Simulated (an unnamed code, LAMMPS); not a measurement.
# Glassy 72SiO2-20Al2O3-4ZnO-4BaO (mol %) (83 atoms): where an added charge goes, part 2 of 4

Aim: add and remove one electron in glassy 72SiO2-20Al2O3-4ZnO-4BaO (mol %) (83 atoms), with atoms held and relaxed, and read trapping energy and localisation.

unnamed code; Kohn-Sham DFT, PBE, PAW (set soft_2), plane waves.

The cell: 18 Si, 10 Al, 1 Zn, 1 Ba and 53 O. The quench rate of 20 K/ps is orders of magnitude faster than experiment. The starting topology of bonds comes from the classical model. Only the Γ point is sampled, in a cell whose shortest periodic width is 10 Å. Spin–orbit coupling is left out.

So far. Step 2 (Single point at the start): The r.m.s. force at the start is 0.78 eV/Å. Step 3 (Relaxation): The relaxation converged after 12 steps, 3.32 eV below its start, with a largest force component of 0.032 eV/Å.

## 4. Single point at the relaxed geometry

The electronic structure is read at the final geometry, in a run of its own.

File input.yaml:

```yaml
crystal:
  lattice:
    - [10.21058, 0.0, 0.0]
    - [0.0, 10.21058, 0.0]
    - [0.0, 0.0, 10.21058]
  atoms:
    - { symbol: Si, position: [0.42007, 0.0051, 0.97706] }
    - { symbol: Si, position: [0.85949, 0.60815, 0.56192] }
    - { symbol: Si, position: [0.52443, 0.18099, 0.17532] }
    - { symbol: Si, position: [0.15829, 0.64784, 0.54057] }
    - { symbol: Si, position: [0.13179, 0.42895, 0.99074] }
    - { symbol: Si, position: [0.38, 0.54979, 0.09293] }
    [... 71 atom lines left out ...]
    - { symbol: O, position: [0.05495, 0.51878, 0.88445] }
    - { symbol: O, position: [0.29301, 0.33675, 0.43815] }
    - { symbol: O, position: [0.84272, 0.76653, 0.58701] }
    - { symbol: O, position: [0.49404, 0.50541, 0.45414] }
    - { symbol: O, position: [0.9633, 0.88456, 0.37606] }
    - { symbol: O, position: [0.02822, 0.01287, 0.93228] }
kpoints:
  mp_grid: { grid: [1, 1, 1] }
hamiltonian:
  xc: pbe
scf:
  occupations: { method: gaussian, width: 0.025 }
output:
  forces: true
  stress: true
  populations: true
  dos:
    method: { smearing: { sigma: 0.1 } }
    de: 0.1
    projected: { site_lists: { Al: [Al], Ba: [Ba], O: [O], Si: [Si], Zn: [Zn] } }
  eigenvalues: true
  write_density: true
  write_potential: true
  volumetric_format: npy
```

Command:

```sh
dft run input.yaml --threads 4 --pin off --max-ram 8192MiB --backend cpu --events-out ev --progress --plain --runs-dir out
```

Numbers of over 12 decimals in the logs are rounded to 6 here.

The log of the run:

```text
[...]
Crystal: 83 atoms, lattice volume = 1064.514 Å³
Basis set: ecut = 420 eV, 20815 PW (Γ), exchange–correlation on 144×144×144 points (8 copies of the dense FFT grid, shifted against one another)
Bands: 304, of which v1, the nominal top of the filled ones, is band 221 counted from 1 (220 counted from 0)
Symmetry: 1 space group operations
[...]
k-points: 1
[...]
SCF iter   1: F=—  HF=-56257.333312 eV  |F-HF|=—  |Δ(HF+E_count)|=         —  Δρ=1.92e-3  dr2=3.97e-2  ethr=1.77e-3  ⟨swp⟩=6.0  Hψ=1364  notcnv=0  defer=62
[...]
SCF iter   9: F=-56257.356656 eV  HF=-56257.356656 eV  |F-HF|=4.86e-9  |Δ(HF+E_count)|=   1.04e-8  Δρ=1.17e-6  dr2=1.39e-8  ethr=2.26e-11  ⟨swp⟩=20.0  Hψ=2982  notcnv=0
SCF 1 converged in 9 iterations: F = -56257.356656 eV  dr2 = 1.39e-8
[...]
SCF converged after 9 iterations
Free energy (F): -56257.356656 eV
[...]
Internal energy: -56257.356656 eV  (E = F + TS)
E sigma→0 (E₀):  -56257.356656 eV
Fermi energy:    5.810985 eV
[...]
--- Forces (eV/Å), atoms counted from 1 ---
  atom   1  Si     0.00131341    -0.01575340     0.00268791
  atom   2  Si    -0.01099793    -0.00366205     0.02660804
  atom   3  Si     0.00747884    -0.01174899     0.00225772
  atom   4  Si    -0.01166479     0.00008719    -0.00064541
  atom   5  Si    -0.01051748     0.01000288    -0.00260279
  atom   6  Si     0.02912819    -0.01013476    -0.02562575
  atom   7  Si     0.00399127    -0.01297455    -0.00421903
  atom   8  Si    -0.01247565     0.00622403     0.00418061
  atom   9  Si    -0.00404060    -0.00665533    -0.01377766
  atom  10  Si    -0.00356999    -0.00115966    -0.01648737
  atom  11  Si    -0.00308479    -0.01471856     0.00162342
  atom  12  Si     0.01721095     0.01016391    -0.01662486
  atom  13  Si     0.00136100    -0.00393613    -0.00856095
  atom  14  Si    -0.00265535     0.00010620    -0.00427716
[...]
atom  82  O      0.00042539     0.00300087     0.00109050
  atom  83  O      0.00537911     0.00971599    -0.00428572
  max |Σ_I F_I| component: 4.76e-5 eV/Å
--- Stress (GPa, compression-positive) ---
        2.383826       0.757788       0.950111
        0.757798       1.278705       0.671150
        0.950117       0.671154       3.437437
  P = ⅓ Tr σ = 2.3667 GPa (23.667 kbar)
--- Band table (eV) ---
[...]
--- Löwdin populations: 83 sites ---
  site symbol       q [e]
     0     Si      2.2253
     1     Si      2.2562
     2     Si      2.2422
[...]
82      O      6.8599
  spilling = 0.011873 (of n_electrons = 442.000000)
```

The job ended after 13 s (4 threads of AMD EPYC 7R32 (Zen 2), shared host; peak memory 1.4 GiB).

The run gave:

| Property | Result |
| --- | --- |
| free energy | -56257.3567 eV |
| free energy per atom | -677.7995 eV/atom |
| SCF cycles | 9 |
| pressure | 2.367 GPa |
| r.m.s. force component | 0.00916 eV/Å |
| longest force | 0.0401 eV/Å |
| Fermi energy | 5.811 eV |
| gap (highest filled to lowest empty level) | 4.059 eV |
| spilling of the projection | 0.01187 |

Löwdin charges by element and coordination (they lack the spilled electrons, 0.063 e an atom on average):

```
element  coordination  atoms  mean charge (e)  spread   least    most
     Al           all     10             1.36  0.0241    1.31    1.40
     Al             4      9             1.36  0.0254    1.31    1.40
     Al             5      1             1.36       0    1.36    1.36
     Ba           all      1             1.89       0    1.89    1.89
      O           all     53           -0.817  0.0456  -0.943  -0.762
      O             2     34           -0.797  0.0323  -0.887  -0.762
      O             3     19           -0.853   0.044  -0.943  -0.785
     Si           all     18             1.75  0.0227    1.71    1.78
     Zn           all      1             1.53       0    1.53    1.53
```

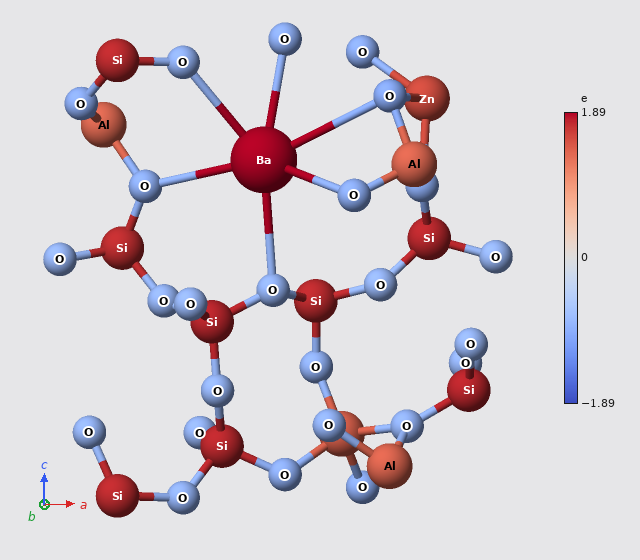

Atoms coloured by Löwdin charge. Drawn is a slice 4 Å thick, seen along the normal of the ac plane.

Density of states as counts of states in windows of 1 eV (from the Fermi level), total and the larger projections:

```
from (eV)  to (eV)  total   O p  Si p
      -14      -13    6.0   0.1   0.0
      -13      -12    0.0   0.0   0.0
      -12      -11    6.1   4.0   0.2
      -11      -10   10.5   7.1   0.6
      -10       -9   14.8  10.5   1.3
       -9       -8   23.3  17.5   3.4
       -8       -7   32.1  22.7   3.3
       -7       -6   40.7  28.8   3.0
       -6       -5   51.9  44.2   2.3
       -5       -4   59.4  54.5   1.3
       -4       -3   59.3  55.9   0.8
       -3       -2   29.6  28.2   0.2
       -2       -1    0.4   0.4   0.0
       -1        1    0.0   0.0   0.0
        1        2    1.0   0.0   0.0
        2        3    1.0   0.0   0.0
        3        4   10.4   0.8   0.9
        4        5   14.2   1.4   1.6
```

Between -26 and -14 eV lie 106 more states.

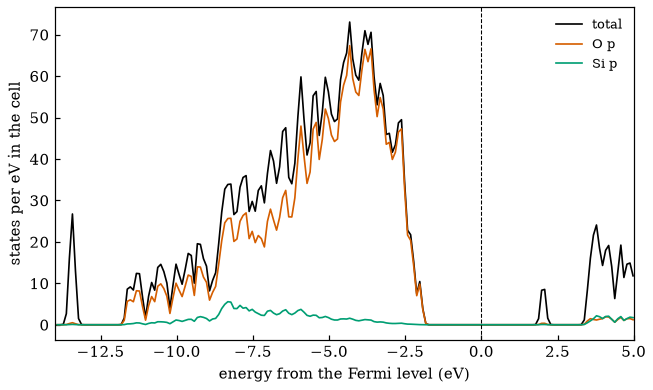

Total and projected density of states, with the broadening of the input.

The levels nearest the highest filled one (over half full), pooled over k-points and spins:

```
level less the highest filled one (eV)  occupation
                                -0.554           2
                                -0.466           2
                                -0.416           2
                                -0.276           2
                                -0.235           2
                                     0           2
                                  4.06           0
                                  5.57           0
                                  5.69           0
                                  5.78           0
                                  5.84           0
                                  5.95           0
```

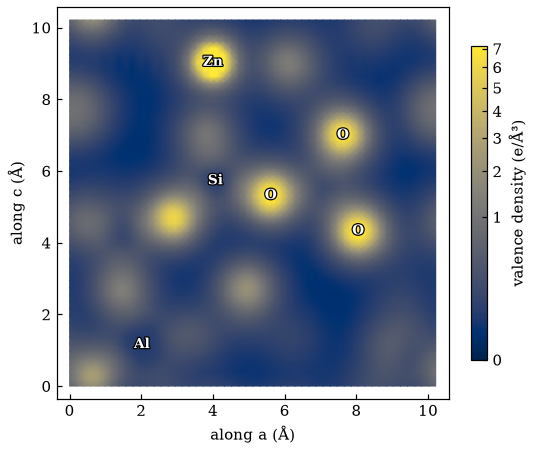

Valence density in the ac plane at fractional y = 0.590, with atoms of Si and Al and Zn and O within 0.2 Å of it. It is the smooth field of the valence electrons, not physical close to the nuclei. The map starts off the cell's origin, so that atoms lie inside it. The colour scale is stretched toward low values.

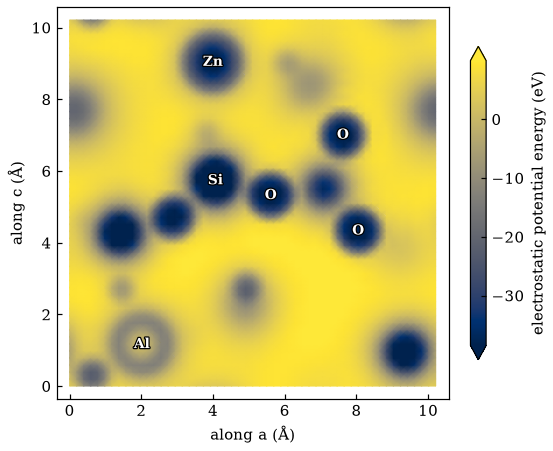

Electrostatic potential energy in the ac plane at fractional y = 0.590, with atoms of Si and Al and Zn and O within 0.2 Å of it. With pseudopotentials it is smooth inside the atoms' cores, unlike the true potential. The map starts off the cell's origin, so that atoms lie inside it.

Filled and empty levels are parted by 4.06 eV (at Γ alone); a semilocal functional tends to put such gaps too low. In a disordered cell it changes from sample to sample, and tail or defect levels can set it. Mean Löwdin charges: Al +1.36, Ba +1.89, O -0.82, Si +1.75, Zn +1.53 e (they miss 1.2 % of the electrons, so they add up to more than the cell's charge).

## 5. An extra electron, atoms held

The electron count changes by one with the atoms held: a vertical process, on a uniform background, with spin and a narrow Fermi–Dirac smearing. Its energy against the neutral cell hangs on the program's zero of potential.

File input.yaml:

```yaml
crystal:
  lattice:
    - [10.21058, 0.0, 0.0]
    - [0.0, 10.21058, 0.0]
    - [0.0, 0.0, 10.21058]
  atoms:
    [... the 83 atom lines of step 4 ...]
total_charge: -1
kpoints:
  mp_grid: { grid: [1, 1, 1] }
hamiltonian:
  xc: pbe
scf:
  occupations: { method: fermi_dirac, width: 0.01 }
  lower_state_search: "off"
output:
  forces: true
  stress: true
  populations: true
  dos:
    method: { smearing: { sigma: 0.08 } }
    de: 0.1
    projected: { site_lists: { Al: [Al], Ba: [Ba], O: [O], Si: [Si], Zn: [Zn] } }
  eigenvalues: true
  write_density: true
  write_potential: true
  volumetric_format: npy
magnetization:
  spin_polarized: true
  initial_magnetization: 1
```

The log of the run:

```text
[...]
Crystal: 83 atoms, lattice volume = 1064.514 Å³
Basis set: ecut = 420 eV, 20815 PW (Γ), exchange–correlation on 144×144×144 points (8 copies of the dense FFT grid, shifted against one another)
Bands: 305, of which v1, the nominal top of the filled ones, is band 222 counted from 1 (221 counted from 0)
Symmetry: 1 space group operations
[...]
k-points: 1
[...]
Starting moments: Σ|m| = 1 μB on 83 of 83 sites
[...]
SCF iter   1: F=—  HF=-56295.326266 eV  |F-HF|=—  |Δ(HF+E_count)|=         —  Δρ=5.84e-2 (↑5.79e-2 ↓5.84e-2)  dr2=1.55e2  dr2_m=5.87e-2  M=1.000 μB ∫|m|=1.025 μB  β_m=1.00  ethr=3.10e-3  ⟨swp⟩=9.0  Hψ=3486  notcnv=0  defer=124
[...]
spin=Collinear: Resta preconditioning applied to the charge; magnetization (m = ρ↑ − ρ↓) channel mixes plain (no charge-response kernel on spin).
SCF iter   2: F=—  HF=-56260.220166 eV  |F-HF|=—  |Δ(HF+E_count)|=         —  Δρ=2.79e-2 (↑2.79e-2 ↓2.78e-2)  dr2=4.29e1  dr2_m=2.47e-2  M=1.000 μB ∫|m|=1.095 μB  β_m=0.30  ethr=3.10e-3  ⟨swp⟩=3.0  Hψ=1381  notcnv=0  defer=155
[...]
SCF iter   8: F=—  HF=-56249.518654 eV  |F-HF|=—  |Δ(HF+E_count)|=   9.21e-3  Δρ=5.24e-4 (↑5.24e-4 ↓5.12e-4)  dr2=2.71e-3  dr2_m=1.90e-3  M=0.907 μB ∫|m|=0.953 μB  β_m=0.30  ethr=1.90e-6  ⟨swp⟩=3.0  Hψ=929  notcnv=0  defer=150
[...]
spin-set hold released at iteration 8 (site moments contracting): the magnetisation degrees of freedom join the quasi-Newton model from the next iteration; the mixer history was flushed
SCF iter   9: F=—  HF=-56249.522119 eV  |F-HF|=—  |Δ(HF+E_count)|=   3.46e-3  Δρ=3.92e-4 (↑3.92e-4 ↓3.66e-4)  dr2=1.43e-3  dr2_m=1.07e-3  M=0.901 μB ∫|m|=0.946 μB  β_m=0.65  ethr=6.11e-7  ⟨swp⟩=2.0  Hψ=920  notcnv=0  defer=150
SCF iter  10: F=—  HF=-56249.527427 eV  |F-HF|=—  |Δ(HF+E_count)|=   5.31e-3  Δρ=1.04e-4 (↑1.04e-4 ↓8.66e-5)  dr2=2.74e-4  dr2_m=2.51e-5  M=0.878 μB ∫|m|=0.922 μB  β_m=0.65  ethr=3.24e-7  ⟨swp⟩=3.0  Hψ=1271  notcnv=0  defer=150
[...]
SCF iter  16: F=-56249.528649 eV  HF=-56249.528649 eV  |F-HF|=2.50e-8  |Δ(HF+E_count)|=   1.47e-7  Δρ=6.92e-7 (↑6.92e-7 ↓6.13e-7)  dr2=1.44e-8  dr2_m=2.03e-9  M=0.855 μB ∫|m|=0.897 μB  β_m=0.90  ethr=1.82e-11  ⟨swp⟩=6.5  Hψ=3444  notcnv=0
SCF iter  17: F=-56249.528649 eV  HF=-56249.528649 eV  |F-HF|=8.25e-9  |Δ(HF+E_count)|=   4.16e-8  Δρ=6.49e-7 (↑6.48e-7 ↓6.49e-7)  dr2=1.33e-8  dr2_m=2.36e-10  M=0.855 μB ∫|m|=0.897 μB  ethr=3.24e-12  ⟨swp⟩=6.5  Hψ=3585  notcnv=0
SCF 1 converged in 17 iterations: F = -56249.528649 eV  dr2 = 1.33e-8
[...]
SCF converged after 17 iterations
Magnetization: 0.8549 μB (221.9275 up, 221.0725 down)
Absolute magnetization: 0.8965 μB (∫|ρ↑−ρ↓|, with the PAW one-centre terms)
[...]
Per-site moments (μB) at R_I (Å): [(0.0011104, 0.662307), (0.00149258, 0.666992), (0.00121473, 0.663988), (0.000942488, 0.664703), (0.00114326, 0.660669), [...]
Free energy (F): -56249.528649 eV
[...]
Internal energy: -56249.523446 eV  (E = F + TS)
E sigma→0 (E₀):  -56249.526048 eV
Entropy (-TS):   -0.005203 eV (-0.063 meV/atom)
Fermi energy:    7.841919 eV
[...]
Σ components = -56249.528649   (vs F -56249.528649, Δ=0.00e0)
--- Forces (eV/Å), atoms counted from 1 ---
  atom   1  Si    -0.00283377    -0.01649181    -0.07948131
  atom   2  Si    -0.01808664    -0.14698742     0.28116237
  atom   3  Si     0.05672211     0.08453585    -0.04376507
  atom   4  Si    -0.09271798    -0.00666189     0.18421235
[...]
atom  83  O     -0.00058359    -0.00005993     0.08901722
  max |Σ_I F_I| component: 3.29e-5 eV/Å
--- Stress (GPa, compression-positive) ---
        2.915922       0.732482       0.861182
        0.732492       1.801353       0.677364
        0.861187       0.677369       3.813742
  P = ⅓ Tr σ = 2.8437 GPa (28.437 kbar)
--- Band table (eV) ---
[...]
--- Löwdin populations: 83 sites ---
  site symbol       q [e]    m [muB]
     0     Si      2.2402     0.0105
     1     Si      2.2713     0.0124
     2     Si      2.2566     0.0100
[...]
82      O      6.8652     0.0062
  spilling = 0.011973 (of n_electrons = 443.000000)
```

It took 38 s on 4 threads; peak memory 2.1 GiB.

An extra electron, atoms held: the energy stands 7.83 eV above that of the reference, with a moment of 0.85 μB.

The levels nearest the highest filled one (over half full), pooled over k-points and spins:

```
level less the highest filled one (eV)  occupation
                                 -4.17           1
                                 -3.98           1
                                 -3.97           1
                                     0       0.927
                                 0.051       0.073
                                  1.53           0
                                  1.57           0
                                  1.65           0
```

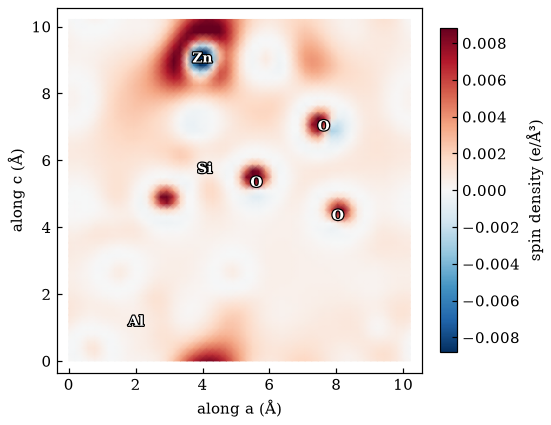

Spin density in the ac plane at fractional y = 0.590, with atoms of Si and Al and Zn and O within 0.2 Å of it. The map starts off the cell's origin, so that atoms lie inside it.

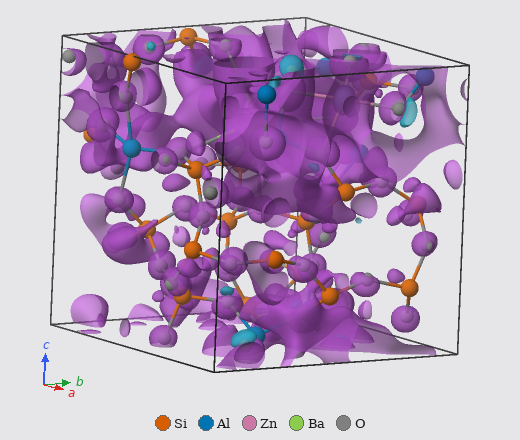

Surfaces of spin density = ±0.0013 e/Å³, which hold about 50 % of the integral of its size. The two colours are the two signs. Bonds to atoms that aren't drawn are left out.

## 6. An extra electron, atoms relaxed

The atoms now respond to the charge; the energy gained comes from screening by the atoms, from trapping if the charge localises, and from any strain left in the reference.

input.yaml, the sections that differ from step 5:

```yaml
output:
  forces: true
relax:
  f_tol: 0.05
  max_steps: 90
# crystal, total_charge, kpoints, hamiltonian, scf, magnetization: as in step 5
```

The log of the run:

```text
[...]
Crystal: 83 atoms, lattice volume = 1064.514 Å³
Basis set: ecut = 420 eV, 20815 PW (Γ), exchange–correlation on 144×144×144 points (8 copies of the dense FFT grid, shifted against one another)
Bands: 305, of which v1, the nominal top of the filled ones, is band 222 counted from 1 (221 counted from 0)
Symmetry: 1 space group operations
[...]
k-points: 1
[...]
Starting moments: Σ|m| = 1 μB on 83 of 83 sites
[...]
SCF iter   1: F=—  HF=-56295.326266 eV  |F-HF|=—  |Δ(HF+E_count)|=         —  Δρ=5.84e-2 (↑5.79e-2 ↓5.84e-2)  dr2=1.55e2  dr2_m=5.87e-2  M=1.000 μB ∫|m|=1.025 μB  β_m=1.00  ethr=3.10e-3  ⟨swp⟩=9.0  Hψ=3486  notcnv=0  defer=124
[...]
SCF iter  13: F=-56249.528647 eV  HF=-56249.528644 eV  |F-HF|=3.59e-6  |Δ(HF+E_count)|=   9.88e-6  Δρ=8.22e-6 (↑8.22e-6 ↓6.86e-6)  dr2=2.27e-6  dr2_m=2.31e-7  M=0.860 μB ∫|m|=0.902 μB  ethr=3.51e-9  ⟨swp⟩=1.0  Hψ=1425  notcnv=0
SCF 1 converged in 13 iterations: F = -56249.528647 eV  dr2 = 2.27e-6
[...]
relax step   1: F+E_penalty+E_count = -56249.52864713 eV  Δ(F+E_penalty+E_count) = +0.000e0 eV  max|allowed force component| = 2.813e-1 eV/Å  Δτ_max = 0.0000 Å  (13 SCF iters, dr2 threshold 6.25e-5 eV, accepted)
[...]
relax step   2: F+E_penalty+E_count = -56249.55012745 eV  Δ(F+E_penalty+E_count) = -2.148e-2 eV  max|allowed force component| = 2.171e-1 eV/Å  Δτ_max = 0.0904 Å  (6 SCF iters, dr2 threshold 4.94e-6 eV, accepted)
[...]
relax step   3: F+E_penalty+E_count = -56249.57174465 eV  Δ(F+E_penalty+E_count) = -2.162e-2 eV  max|allowed force component| = 8.720e-2 eV/Å  Δτ_max = 0.0373 Å  (7 SCF iters, dr2 threshold 2.95e-6 eV, accepted)
[...]
relax step   4: F+E_penalty+E_count = -56249.57733558 eV  Δ(F+E_penalty+E_count) = -5.591e-3 eV  max|allowed force component| = 5.119e-2 eV/Å  Δτ_max = 0.0260 Å  (8 SCF iters, accepted)
[...]
relax step   5: F+E_penalty+E_count = -56249.58026113 eV  Δ(F+E_penalty+E_count) = -2.926e-3 eV  max|allowed force component| = 5.689e-2 eV/Å  Δτ_max = 0.0228 Å  (7 SCF iters, accepted)
[...]
relax step   6: F+E_penalty+E_count = -56249.58288567 eV  Δ(F+E_penalty+E_count) = -2.625e-3 eV  max|allowed force component| = 5.283e-2 eV/Å  Δτ_max = 0.0237 Å  (8 SCF iters, accepted)
[...]
relax step   7: F+E_penalty+E_count = -56249.58539239 eV  Δ(F+E_penalty+E_count) = -2.507e-3 eV  max|allowed force component| = 4.460e-2 eV/Å  Δτ_max = 0.0213 Å  (8 SCF iters, accepted)
SCF converged after 8 iterations
Magnetization: 0.9759 μB (221.9879 up, 221.0121 down)
Absolute magnetization: 1.0330 μB (∫|ρ↑−ρ↓|, with the PAW one-centre terms)
[...]
Per-site moments (μB) at R_I (Å): [(0.00111545, 0.661769), (0.00179413, 0.667613), (0.00103558, 0.662934), (0.000917932, 0.665769), (0.00120471, 0.661335), [...]
Free energy (F): -56249.585392 eV
[...]
Internal energy: -56249.584086 eV  (E = F + TS)
E sigma→0 (E₀):  -56249.584739 eV
Entropy (-TS):   -0.001306 eV (-0.016 meV/atom)
Fermi energy:    7.716839 eV
[...]
--- Forces (eV/Å), atoms counted from 1 ---
  atom   1  Si    -0.00767413     0.00525927     0.02652028
  atom   2  Si    -0.02260270    -0.01123221    -0.01244115
  atom   3  Si    -0.01263222    -0.00342937    -0.00502098
  atom   4  Si    -0.01179959     0.01316729    -0.02004776
  atom   5  Si    -0.01020627    -0.00737832     0.00324227
  atom   6  Si    -0.02304331    -0.00418003     0.00196473
  atom   7  Si    -0.00002773     0.02560601     0.03924798
  atom   8  Si     0.01341704     0.00383695     0.00493442
  atom   9  Si    -0.01262451     0.02351875     0.01225963
  atom  10  Si    -0.00489341    -0.00446854     0.00988414
  atom  11  Si    -0.00555700     0.02069807     0.00240986
  atom  12  Si    -0.01895104     0.01049547     0.00452166
  atom  13  Si    -0.00999674    -0.00460421    -0.01524012
  atom  14  Si     0.01767554     0.00631410     0.03202515
[...]
atom  82  O      0.02149388    -0.01528792    -0.00337354
  atom  83  O     -0.01153580    -0.00015520     0.01573611
  max |Σ_I F_I| component: 6.57e-5 eV/Å
--- Relaxed structure (7 steps of the walk, 7 accepted, 0 SCFs on fresh bases) ---
  F+E_penalty+E_count = -56249.58539239 eV   max|allowed force component| = 4.460e-2 eV/Å
  atoms:
    - { symbol: Si, position: [0.418155, 0.00775984, 0.977463] }
    - { symbol: Si, position: [0.858448, 0.607451, 0.562798] }
    - { symbol: Si, position: [0.523340, 0.180843, 0.175771] }
    - { symbol: Si, position: [0.157758, 0.647792, 0.541059] }
[...]
- { symbol: O, position: [0.029207, 0.014207, 0.933682] }
```

Run time: 90 s. Hardware: 4 threads; peak memory 2.1 GiB.

The relaxation converged after 7 steps, 0.0567 eV below its start, with a largest force component of 0.045 eV/Å.

An extra electron, atoms relaxed: the energy stands 7.77 eV above that of the reference, with a moment of 0.98 μB.

(Part 2 of 4 ends here.)

[Logs are printed without paths, hosts, clocks, repeated set-up lines and the standing remarks that a program may print on its own settings, such as how far it seeks lower states.]

[Hosts, paths, dates, database ids (printed as entryN), source tags and the programs' standing remarks are cut or masked in the printed files.]
